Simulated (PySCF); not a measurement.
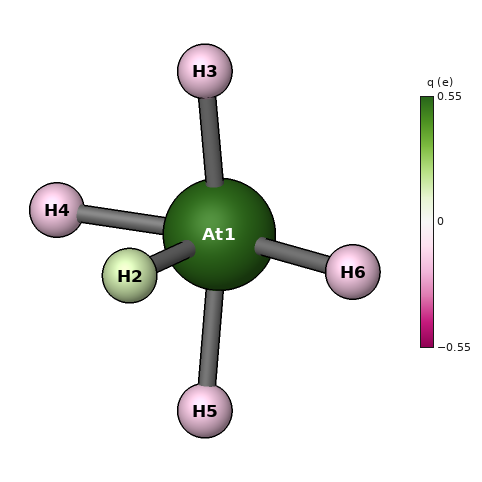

Atoms are coloured by their Mulliken charges. Computed geometry: PBE0/def2-TZVP with core potentials optimisation. Properties computed with RKS-based PBE0, At def2-TZVP with ECP60, H def2-TZVP; scalar-relativistic core potentials; density fitting (PySCF 2.14.0).

Give the Mulliken charges atom by atom.

| atom | value (e) |
| --- | --- |
| At1 | 0.53 |
| H2 | 0.16 |
| H3 | −0.17 |
| H4 | −0.17 |
| H5 | −0.17 |
| H6 | −0.17 |

Mulliken values depend strongly on the basis set and can even reverse the polarity of a bond.

Cost: the PySCF run behind this (6 atoms in its input) took 49 s on 2 threads of Arm Neoverse N1. The host was shared, so the time is rough.
